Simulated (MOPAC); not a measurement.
**Frequency calculation, with input and output: CH₆O₂Si (part 1 of 3)**

- system: CH₆O₂Si, SMILES C[SiH](O)O
- method: PM6-D3H4, closed shell, dispersion D3H4 (MOPAC 23.2.5)

The geometry was optimised with PM6-D3H4.

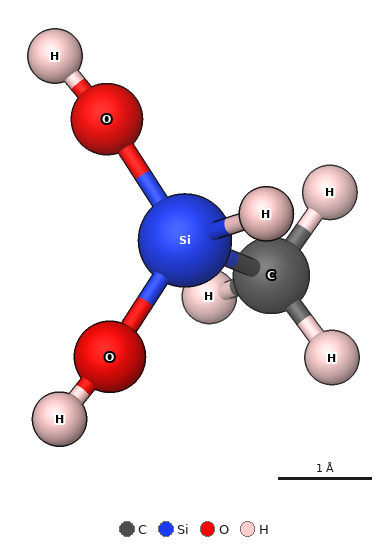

*The input geometry (ball-and-stick view, seen at a tilt).*

Bond lengths as drawn: C–H 1.11 to 1.12 Å, C–Si 1.84 Å, H–O 0.89 Å, H–Si 1.43 Å and O–Si 1.56 Å.

### The input (calc.mop)
```
PM6-D3H4 FORCE THERMO(298,398,100) AUX(PRECISION=9) THREADS=1
CH6O2Si frequencies

C     -1.287621 +1     0.319463 +1    -0.121255 +1
Si     0.520294 +1     0.136514 +1     0.166964 +1
O      0.795423 +1    -1.005474 +1     1.198914 +1
O      1.278730 +1     0.001438 +1    -1.193656 +1
H     -1.740839 +1    -0.581065 +1    -0.592034 +1
H     -1.765267 +1     0.507549 +1     0.873964 +1
H     -1.429373 +1     1.207576 +1    -0.788448 +1
H      1.080530 +1     1.303848 +1     0.771412 +1
H      0.964947 +1    -1.719453 +1     1.702524 +1
H      1.703627 +1    -0.180512 +1    -1.954238 +1
```

Launched with:
```bash
mopac calc.mop
```

### Log
```
MOPAC v23.2.5
PM6-D3H4 CALCULATION RESULTS

 *  PM6-D3H4   - CORRECT DISPERSION AND HYDROGEN BOND TERMS USING THE D3H4 METHOD
 *  FORCE      - FORCE CALCULATION SPECIFIED
 *  THREADS=1  - MULTI-THREADING NOT USED
 *  AUX        - OUTPUT AUXILIARY INFORMATION
 *  THERMO     - THERMODYNAMIC QUANTITIES TO BE CALCULATED
PM6-D3H4 FORCE THERMO(298,398,100) AUX(PRECISION=9) THREADS=1
 CH6O2Si frequencies

   ATOM   CHEMICAL          X               Y               Z
  NUMBER   SYMBOL      (ANGSTROMS)     (ANGSTROMS)     (ANGSTROMS)

     1       C         -1.28762100  *   0.31946300  *  -0.12125500  *
     2      Si          0.52029400  *   0.13651400  *   0.16696400  *
     3       O          0.79542300  *  -1.00547400  *   1.19891400  *
     4       O          1.27873000  *   0.00143800  *  -1.19365600  *
     5       H         -1.74083900  *  -0.58106500  *  -0.59203400  *
     6       H         -1.76526700  *   0.50754900  *   0.87396400  *
     7       H         -1.42937300  *   1.20757600  *  -0.78844800  *
     8       H          1.08053000  *   1.30384800  *   0.77141200  *
     9       H          0.96494700  *  -1.71945300  *   1.70252400  *
    10       H          1.70362700  *  -0.18051200  *  -1.95423800  *

          CARTESIAN COORDINATES

    NO.       ATOM           X           Y           Z

     1         C         -1.2876      0.3195     -0.1213
     2        Si          0.5203      0.1365      0.1670
     3         O          0.7954     -1.0055      1.1989
     4         O          1.2787      0.0014     -1.1937
     5         H         -1.7408     -0.5811     -0.5920
     6         H         -1.7653      0.5075      0.8740
     7         H         -1.4294      1.2076     -0.7884
     8         H          1.0805      1.3038      0.7714
     9         H          0.9649     -1.7195      1.7025
    10         H          1.7036     -0.1805     -1.9542

           Empirical Formula: C H6 O2 Si  =    10 atoms

      MOLECULAR POINT GROUP   :   Cs

      RHF CALCULATION, NO. OF DOUBLY OCCUPIED LEVELS = 13

          HEAT OF FORMATION =    -173.178233 KCALS/MOLE

          CARTESIAN COORDINATE DERIVATIVES

   NUMBER  ATOM         X            Y            Z

     1       C      0.000288    -0.001000     0.000053
     2      Si      0.000031    -0.000006    -0.000543
     3       O      0.000109     0.000113     0.000195
     4       O     -0.000107    -0.000030     0.000458
     5       H     -0.000297     0.000107     0.000806
     6       H     -0.000483     0.001452    -0.001172
     7       H     -0.000384    -0.000736     0.000183
     8       H      0.000222     0.000429     0.000504
     9       H      0.000224    -0.000180    -0.000459
    10       H      0.000397    -0.000148    -0.000025

 DIPOLE           X         Y         Z       TOTAL
 POINT-CHG.     0.742     0.167     0.346     0.836
 HYBRID        -0.294     0.567     1.177     1.339
 SUM            0.448     0.734     1.523     1.749

          GRADIENT NORM =   0.00280

          MOLECULAR WEIGHT =   78.14

          ROTATIONAL CONSTANTS IN CM(-1)

          A =    0.22518552   B =    0.21426727   C =    0.12471644

           PRINCIPAL MOMENTS OF INERTIA IN UNITS OF 10**(-40)*GRAM-CM**2

          A =      124.3097   B =      130.6441   C =      224.4512

          ORIENTATION OF MOLECULE IN FORCE CALCULATION

    NO.       ATOM         X         Y         Z

     1          C      -1.7242   -0.1173   -0.2436
     2         Si       0.1156   -0.1173   -0.2436
     3          O       0.6612    1.3480   -0.2436
     4          O       0.6612   -1.0310    0.9020
     5          H      -2.1538    0.3278    0.6813
     6          H      -2.0564    0.4710   -1.1367
     7          H      -2.0563   -1.1823   -0.3410
     8          H       0.6448   -0.6932   -1.4395
     9          H       0.9777    2.1731   -0.1379
    10          H       0.9777   -1.4629    1.6129

    FIRST DERIVATIVES WILL BE USED IN THE CALCULATION OF SECOND DERIVATIVES

          ESTIMATED TIME TO COMPLETE CALCULATION =        0.47 SECONDS

    FOR POINT-GROUP Cs   THERE ARE   2 UNIQUE SYMMETRY FUNCTIONS.

 STEP:   1 TIME =     0.01 SECS, INTEGRAL =      0.01 TIME LEFT: 172799.98
 STEP:   2 TIME =     0.00 SECS, INTEGRAL =      0.01 TIME LEFT: 172799.98
 STEP:   3 TIME =     0.00 SECS, INTEGRAL =      0.02 TIME LEFT: 172799.98
 STEP:   4 TIME =     0.00 SECS, INTEGRAL =      0.02 TIME LEFT: 172799.97
 STEP:   5 TIME =     0.00 SECS, INTEGRAL =      0.02 TIME LEFT: 172799.97
 STEP:   6 TIME =     0.00 SECS, INTEGRAL =      0.03 TIME LEFT: 172799.96
 STEP:   7 TIME =     0.00 SECS, INTEGRAL =      0.03 TIME LEFT: 172799.96
 STEP:   8 TIME =     0.00 SECS, INTEGRAL =      0.04 TIME LEFT: 172799.96
 STEP:   9 TIME =     0.01 SECS, INTEGRAL =      0.04 TIME LEFT: 172799.95
 STEP:  10                       INTEGRAL =      0.04 TIME LEFT: 172799.95
 STEP:  11                       INTEGRAL =      0.04 TIME LEFT: 172799.95
 STEP:  12                       INTEGRAL =      0.04 TIME LEFT: 172799.95
 STEP:  13 TIME =     0.00 SECS, INTEGRAL =      0.04 TIME LEFT: 172799.95
 STEP:  14 TIME =     0.00 SECS, INTEGRAL =      0.05 TIME LEFT: 172799.95
 STEP:  15 TIME =     0.00 SECS, INTEGRAL =      0.05 TIME LEFT: 172799.94
 STEP:  16 TIME =     0.00 SECS, INTEGRAL =      0.05 TIME LEFT: 172799.94
 STEP:  17 TIME =     0.00 SECS, INTEGRAL =      0.06 TIME LEFT: 172799.93
 STEP:  18 TIME =     0.00 SECS, INTEGRAL =      0.06 TIME LEFT: 172799.93
 STEP:  19                       INTEGRAL =      0.06 TIME LEFT: 172799.93
 STEP:  20                       INTEGRAL =      0.06 TIME LEFT: 172799.93
 STEP:  21                       INTEGRAL =      0.06 TIME LEFT: 172799.93
 STEP:  22 TIME =     0.00 SECS, INTEGRAL =      0.07 TIME LEFT: 172799.93
 STEP:  23 TIME =     0.00 SECS, INTEGRAL =      0.07 TIME LEFT: 172799.92
 STEP:  24 TIME =     0.00 SECS, INTEGRAL =      0.07 TIME LEFT: 172799.92
 STEP:  25 TIME =     0.00 SECS, INTEGRAL =      0.08 TIME LEFT: 172799.91
 STEP:  26 TIME =     0.00 SECS, INTEGRAL =      0.08 TIME LEFT: 172799.91
 STEP:  27 TIME =     0.00 SECS, INTEGRAL =      0.08 TIME LEFT: 172799.91
 STEP:  28                       INTEGRAL =      0.08 TIME LEFT: 172799.91
 STEP:  29                       INTEGRAL =      0.08 TIME LEFT: 172799.91
 STEP:  30                       INTEGRAL =      0.08 TIME LEFT: 172799.91

(To convert to Hartree/Bohr^2, multiply by (10^(-21) x N x a0^2)/(4.184 x 627.51) =  0.0642)

           FORCE MATRIX IN MILLIDYNES/ANGSTROM

                  C  1      Si  2       O  3       O  4       H  5       H  6
 ------------------------------------------------------------------------------
     C    1   9.752582
    Si    2   3.025080  10.876314
     O    3   0.277272   3.294734   5.857063
     O    4   0.277416   3.294983   0.269971   5.857063
     H    5   3.410398   0.430734   0.034532   0.034067   4.207350
     H    6   3.347678   0.496092   0.046902   0.058899   0.561514   4.147532
     H    7   3.347265   0.495891   0.058982   0.047019   0.561317   0.544483
     H    8   0.237860   2.825981   0.158491   0.158400   0.030947   0.028225
     H    9   0.046565   0.809976   2.585175   0.041588   0.011341   0.010203
     H   10   0.046462   0.810472   0.041475   2.583807   0.011189   0.007041

                  H  7       H  8       H  9       H 10
 ------------------------------------------------------
     H    7   4.147532
     H    8   0.028157   2.802929
     H    9   0.007023   0.045434   3.330977
     H   10   0.010161   0.045524   0.021857   3.330977

          HEAT OF FORMATION =    -173.178233 KCALS/MOLE

          ZERO POINT ENERGY      39.706 KCAL/MOL

           NORMAL COORDINATE ANALYSIS (Total motion = 1 Angstrom)

   Root No.       1         2         3         4         5         6         7         8

                 1 A"      2 A"      1 A'      2 A'      3 A"      3 A'      4 A"      4 A'

                 116.9     239.6     253.3     299.2     581.9     600.2     603.2     616.1

           1   -0.0000   -0.0000   -0.0507   -0.0205    0.0000   -0.0233    0.0000    0.0441
           2    0.0053    0.0795   -0.0146   -0.0149   -0.0106   -0.0182   -0.0162    0.0032
           3   -0.0025   -0.0383   -0.0303   -0.0310    0.0051   -0.0377    0.0078    0.0067
           4   -0.0000    0.0000   -0.0515   -0.0217    0.0000   -0.0026    0.0000    0.0059
           5    0.0004   -0.0350   -0.0058    0.0318   -0.0049    0.0027   -0.0113    0.0006
           6   -0.0002    0.0169   -0.0120    0.0660    0.0024    0.0057    0.0054    0.0012
           7   -0.0080   -0.0686    0.0629    0.0258   -0.0313    0.0059    0.0097   -0.0412
           8    0.0038   -0.0122   -0.0491    0.0136    0.0183    0.0142    0.0094   -0.0194
           9    0.0170   -0.0003    0.0536   -0.0483   -0.0030    0.0005   -0.0324    0.0202
          10    0.0080    0.0686    0.0629    0.0258    0.0313    0.0058   -0.0097   -0.0412
          11   -0.0109   -0.0073    0.0726   -0.0462    0.0137   -0.0084    0.0312    0.0278
          12   -0.0135    0.0097   -0.0050   -0.0195   -0.0125    0.0114    0.0128   -0.0026
          13   -0.0000   -0.0000   -0.0989   -0.1617   -0.0000    0.2332   -0.0000    0.0092
          14    0.2757    0.0908   -0.0241   -0.0426    0.0098    0.0353    0.0168   -0.0034
          15   -0.1327   -0.0437   -0.0500   -0.0884   -0.0047    0.0734   -0.0081   -0.0070
          16    0.0331    0.1128   -0.0279    0.0541    0.0416   -0.1662    0.0965    0.0742
          17   -0.2291    0.1574   -0.0209   -0.0346    0.0106    0.0118    0.0263    0.0029
          18   -0.1722   -0.0334   -0.0451   -0.0755   -0.0009    0.0484   -0.0080   -0.0088
          19   -0.0331   -0.1128   -0.0279    0.0541   -0.0416   -0.1662   -0.0965    0.0742
          20   -0.0082    0.1242   -0.0222   -0.0374    0.0073    0.0305    0.0227   -0.0086
          21    0.2864   -0.1022   -0.0444   -0.0741   -0.0077    0.0394   -0.0155   -0.0032
          22   -0.0000    0.0000   -0.0846   -0.0540    0.0000    0.1098   -0.0000   -0.0413
          23    0.0142   -0.0443   -0.0115    0.0261   -0.0228    0.0230    0.0532   -0.0078
          24   -0.0068    0.0213   -0.0239    0.0542    0.0110    0.0477   -0.0256   -0.0162
          25   -0.0124   -0.0945    0.1398    0.0684    0.3671    0.0769   -0.0430    0.2517
          26    0.0042   -0.0009   -0.0850    0.0096   -0.1398   -0.0083   -0.0099   -0.1058
          27    0.0252   -0.0128    0.0943   -0.1345    0.0296   -0.0622    0.3073   -0.1698
          28    0.0124    0.0945    0.1398    0.0684   -0.3671    0.0769    0.0431    0.2517
          29   -0.0171    0.0095    0.1267   -0.1112   -0.1104   -0.0434   -0.2464   -0.0668
          30   -0.0190    0.0086   -0.0077   -0.0764    0.0908   -0.0453   -0.1839   -0.1886

   Root No.       9        10        11        12        13        14        15        16

                 5 A'      5 A"      6 A'      6 A"      7 A'      8 A'      7 A"      9 A'

                 623.3     648.9     718.2     761.4     787.4     910.5     970.5    1268.0

           1   -0.0082   -0.0000   -0.0356    0.0000   -0.0918    0.0570    0.0000    0.0848
           2    0.0014    0.0494    0.0023   -0.0107    0.0147    0.0115   -0.0233    0.0009
           3    0.0030   -0.0238    0.0048    0.0051    0.0304    0.0239    0.0112    0.0018
           4   -0.0014   -0.0000    0.0057   -0.0000    0.0439   -0.0662   -0.0000   -0.0056
           5   -0.0068    0.0061   -0.0173    0.0313   -0.0039   -0.0126    0.0753   -0.0001
           6   -0.0141   -0.0030   -0.0359   -0.0151   -0.0082   -0.0262   -0.0363   -0.0002
           7   -0.0073   -0.0175    0.0183   -0.0147   -0.0074    0.0171   -0.0202   -0.0003
           8    0.0573   -0.0220    0.0558   -0.0535   -0.0097    0.0283   -0.0535    0.0008
           9   -0.0251   -0.0108    0.0265   -0.0110    0.0007    0.0023    0.0027    0.0001
          10   -0.0073    0.0175    0.0183    0.0147   -0.0074    0.0171    0.0202   -0.0003
          11   -0.0553   -0.0053   -0.0140   -0.0247    0.0066   -0.0158   -0.0355   -0.0004
          12    0.0292    0.0240    0.0601    0.0487   -0.0072    0.0235    0.0402    0.0007
          13   -0.0474    0.0000   -0.1013   -0.0000   -0.2625   -0.0143   -0.0000   -0.2765
          14   -0.0069   -0.0407   -0.0121    0.0159   -0.0223   -0.0014    0.0060   -0.0534
          15   -0.0143    0.0196   -0.0251   -0.0077   -0.0463   -0.0028   -0.0029   -0.1109
          16    0.0122   -0.2755   -0.0059    0.0760   -0.0393    0.1202    0.1090   -0.2792
          17   -0.0013   -0.0734   -0.0051    0.0213   -0.0079    0.0127    0.0220   -0.0506
          18   -0.0087    0.0201   -0.0124   -0.0094   -0.0005   -0.0126   -0.0100    0.0788
          19    0.0122    0.2755   -0.0059   -0.0760   -0.0393    0.1202   -0.1090   -0.2792
          20   -0.0060   -0.0615   -0.0065    0.0206    0.0045   -0.0178    0.0216    0.0931
          21   -0.0065    0.0449   -0.0117   -0.0108   -0.0065    0.0021   -0.0109    0.0095
          22   -0.0599   -0.0000   -0.1885   -0.0000    0.3280    0.3867    0.0000   -0.0084
          23   -0.0181    0.0076   -0.0514    0.4768    0.0431    0.0610   -0.3366   -0.0001
          24   -0.0375   -0.0037   -0.1068   -0.2296    0.0895    0.1267    0.1621   -0.0002
          25    0.2256    0.0134   -0.0060    0.0213    0.0594    0.0061   -0.0189   -0.0014
          26   -0.0708   -0.0408    0.0731   -0.0449   -0.0259    0.0241   -0.0385   -0.0033
          27    0.2556    0.1189   -0.2063   -0.0452   -0.0297   -0.0598    0.0747   -0.0016
          28    0.2256   -0.0134   -0.0060   -0.0213    0.0594    0.0061    0.0189   -0.0014
          29    0.2440   -0.1184   -0.2069    0.0073   -0.0071   -0.0617   -0.0824    0.0008
          30    0.1041   -0.0422   -0.0715    0.0633   -0.0387   -0.0185   -0.0165   -0.0036

   Root No.      17        18        19        20        21        22        23        24

                10 A'      8 A"     11 A'      9 A"     12 A'     10 A"     13 A'     14 A'

                1316.2    1322.5    2190.8    2406.7    2417.4    2650.7    2659.7    2812.2

           1   -0.0004    0.0000   -0.0001   -0.0000    0.0012    0.0000    0.0021    0.0189
           2   -0.0222   -0.0443    0.0007    0.0004    0.0001   -0.0486   -0.0208   -0.0010
           3   -0.0460    0.0213    0.0015   -0.0002    0.0003    0.0234   -0.0431   -0.0021
           4    0.0000   -0.0000    0.0116    0.0000   -0.0026   -0.0000   -0.0004    0.0021
           5    0.0004    0.0012   -0.0140   -0.0045   -0.0014   -0.0007   -0.0003    0.0000
           6    0.0008   -0.0006   -0.0292    0.0022   -0.0029    0.0003   -0.0007    0.0000
           7    0.0003    0.0005    0.0002   -0.0087   -0.0085    0.0000    0.0000   -0.0002
           8   -0.0005   -0.0008    0.0008   -0.0223   -0.0224   -0.0002   -0.0000   -0.0004
           9   -0.0003    0.0001   -0.0000   -0.0024   -0.0020    0.0000   -0.0000   -0.0000
          10    0.0003   -0.0005    0.0002    0.0087   -0.0085   -0.0000    0.0000   -0.0002
          11    0.0001   -0.0005   -0.0005   -0.0120    0.0125   -0.0002   -0.0000    0.0002
          12   -0.0006    0.0006    0.0007    0.0190   -0.0188    0.0002   -0.0000   -0.0003
          13   -0.1144   -0.0000   -0.0025    0.0000   -0.0007    0.0000   -0.1786   -0.1231
          14   -0.0260    0.3952   -0.0029    0.0003   -0.0022   -0.0365    0.1718    0.1447
          15   -0.0540   -0.1903   -0.0061   -0.0001   -0.0046    0.0176    0.3567    0.3005
          16    0.0602   -0.1223    0.0047    0.0012   -0.0014   -0.1458    0.0836   -0.0785
          17    0.3452    0.1494   -0.0011   -0.0013   -0.0020    0.2177   -0.1578    0.1624
          18    0.1980    0.1571    0.0000    0.0022    0.0029   -0.3647    0.1845   -0.2479
          19    0.0602    0.1223    0.0047   -0.0012   -0.0014    0.1457    0.0836   -0.0785
          20   -0.0605   -0.0296    0.0007   -0.0025    0.0035    0.4209    0.2426   -0.2951
          21    0.3933   -0.2148   -0.0008   -0.0004    0.0003    0.0572   -0.0083   -0.0276
          22   -0.0060   -0.0000   -0.3385   -0.0000   -0.0003   -0.0000   -0.0015   -0.0009
          23   -0.0003   -0.0026    0.3808   -0.0031   -0.0013   -0.0006    0.0005    0.0011
          24   -0.0007    0.0013    0.7908    0.0015   -0.0028    0.0003    0.0010    0.0022
          25   -0.0029   -0.0039    0.0021    0.1665    0.1649    0.0007    0.0001    0.0008
          26    0.0009    0.0014    0.0007    0.4355    0.4329    0.0027    0.0005    0.0032
          27    0.0013    0.0000   -0.0005    0.0460    0.0442   -0.0001    0.0005    0.0005
          28   -0.0029    0.0039    0.0021   -0.1666    0.1649   -0.0007    0.0001    0.0008
          29    0.0004    0.0009   -0.0008    0.2356   -0.2353    0.0017    0.0001   -0.0016
          30    0.0015   -0.0011    0.0002   -0.3691    0.3660   -0.0021    0.0007    0.0028

           MASS-WEIGHTED COORDINATE ANALYSIS (NORMAL COORDINATES)

   Root No.       1         2         3         4         5         6         7         8

                 1 A"      2 A"      1 A'      2 A'      3 A"      3 A'      4 A"      4 A'

                 116.9     239.6     253.3     299.2     581.9     600.2     603.2     616.1

           1   -0.0000   -0.0000   -0.2437   -0.1135    0.0000   -0.1833    0.0000    0.2676
           2    0.0348    0.4359   -0.0702   -0.0824   -0.0609   -0.1432   -0.1088    0.0197
           3   -0.0167   -0.2099   -0.1458   -0.1712    0.0293   -0.2974    0.0524    0.0409
           4   -0.0000    0.0000   -0.3786   -0.1830    0.0000   -0.0316    0.0000    0.0544
           5    0.0040   -0.2932   -0.0425    0.2685   -0.0434    0.0330   -0.1161    0.0055
           6   -0.0019    0.1412   -0.0882    0.5576    0.0209    0.0686    0.0559    0.0114
           7   -0.0606   -0.4337    0.3493    0.1646   -0.2082    0.0532    0.0754   -0.2887
           8    0.0287   -0.0769   -0.2728    0.0867    0.1217    0.1290    0.0732   -0.1357
           9    0.1293   -0.0020    0.2977   -0.3078   -0.0198    0.0048   -0.2511    0.1411
          10    0.0607    0.4337    0.3493    0.1646    0.2082    0.0532   -0.0754   -0.2886
          11   -0.0832   -0.0464    0.4029   -0.2947    0.0913   -0.0767    0.2420    0.1949
          12   -0.1031    0.0614   -0.0277   -0.1242   -0.0828    0.1039    0.0993   -0.0181
          13   -0.0000   -0.0000   -0.1378   -0.2588   -0.0000    0.5323   -0.0000    0.0162
          14    0.5267    0.1442   -0.0336   -0.0681    0.0163    0.0807    0.0327   -0.0060
          15   -0.2536   -0.0694   -0.0697   -0.1414   -0.0079    0.1675   -0.0157   -0.0124
          16    0.0632    0.1791   -0.0388    0.0865    0.0695   -0.3793    0.1877    0.1304
          17   -0.4377    0.2498   -0.0291   -0.0554    0.0177    0.0269    0.0511    0.0050
          18   -0.3290   -0.0530   -0.0628   -0.1208   -0.0015    0.1106   -0.0156   -0.0154
          19   -0.0631   -0.1791   -0.0388    0.0865   -0.0695   -0.3793   -0.1877    0.1304
          20   -0.0157    0.1972   -0.0310   -0.0599    0.0122    0.0697    0.0441   -0.0152
          21    0.5473   -0.1622   -0.0619   -0.1186   -0.0129    0.0900   -0.0302   -0.0056
          22   -0.0000    0.0000   -0.1179   -0.0865    0.0000    0.2507   -0.0000   -0.0725
          23    0.0272   -0.0704   -0.0160    0.0418   -0.0380    0.0524    0.1036   -0.0137
          24   -0.0131    0.0339   -0.0333    0.0868    0.0183    0.1089   -0.0499   -0.0284
          25   -0.0236   -0.1500    0.1948    0.1094    0.6124    0.1755   -0.0838    0.4424
          26    0.0081   -0.0014   -0.1184    0.0154   -0.2332   -0.0190   -0.0193   -0.1859
          27    0.0481   -0.0203    0.1314   -0.2153    0.0494   -0.1420    0.5980   -0.2985
          28    0.0236    0.1500    0.1948    0.1094   -0.6123    0.1755    0.0838    0.4424
          29   -0.0326    0.0150    0.1766   -0.1779   -0.1841   -0.0991   -0.4795   -0.1175
          30   -0.0363    0.0137   -0.0107   -0.1222    0.1515   -0.1034   -0.3578   -0.3315

   Root No.       9        10        11        12        13        14        15        16

                 5 A'      5 A"      6 A'      6 A"      7 A'      8 A'      7 A"      9 A'

                 623.3     648.9     718.2     761.4     787.4     910.5     970.5    1268.0
```

Cost: the MOPAC run behind this (10 atoms in its input) took 0.14 s of wall time on one thread of Arm Neoverse V2. The host was shared with other jobs.
